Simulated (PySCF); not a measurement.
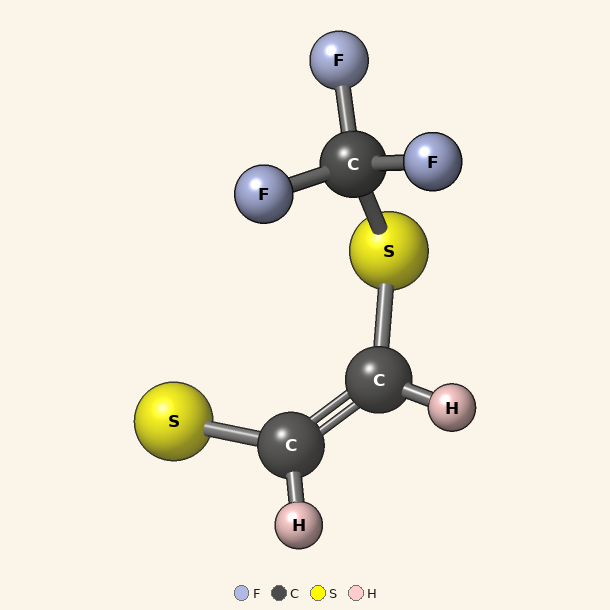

State: charge −1, singlet. Geometry: an end point of a reaction path computed with GFN2-xTB. Method: PBE0/pcSseg-1, gas phase (PySCF 2.14.0).

Estimate the HOMO energy (Kohn–Sham orbital).

Answer. −0.81 eV.

The PBE0/pcSseg-1 NMR shielding run behind this (10 atoms in its input) took 15 s of wall time on one thread of Intel Xeon Platinum 8488C, with a peak memory of 0.76 GiB. The host was shared with other jobs.
